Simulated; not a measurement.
# Te vacancy in CdTe: how the atoms around it move

A Te vacancy in CdTe, a crystal with space group F4̄3m: neutral, in a supercell of 53 atoms. The atoms were relaxed with r²SCAN.

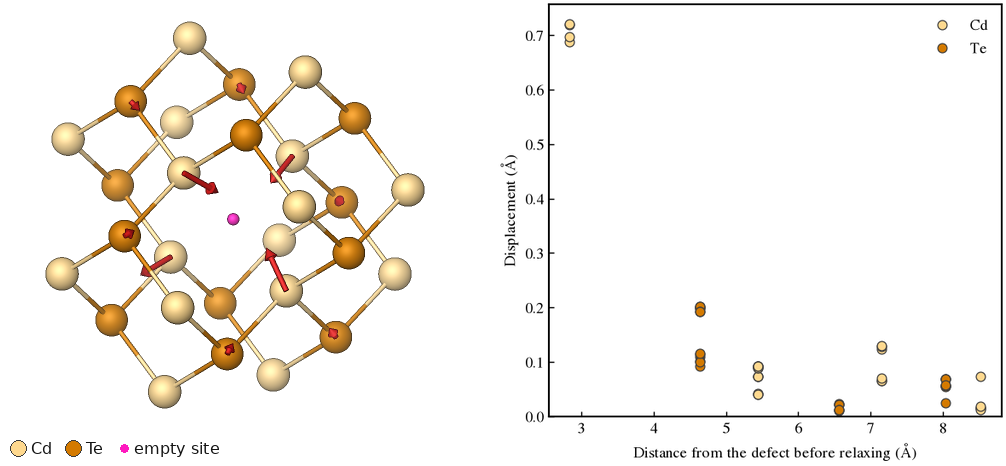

Left: the surroundings of the defect before relaxing, with arrows 2 times as long as the displacements. Right: how far each atom moves.

The nearest neighbours of the empty site are four Cd. Some of them move toward it and others away: Cd from 2.84 Å to 2.15–3.54 Å. The largest displacement is 0.72 Å; beyond 7.0 Å, half the shortest distance between a defect and its periodic image, no atom moves by more than 0.13 Å.

Measured cost: 33 s on 1 × NVIDIA H100 80GB HBM3 with 5 threads of AMD EPYC 7R13 (Zen 3), shared host (relaxation of atoms, r2SCAN, Cd27Te26, 53 atoms, k-mesh 1×1×1, cutoff 500 eV).
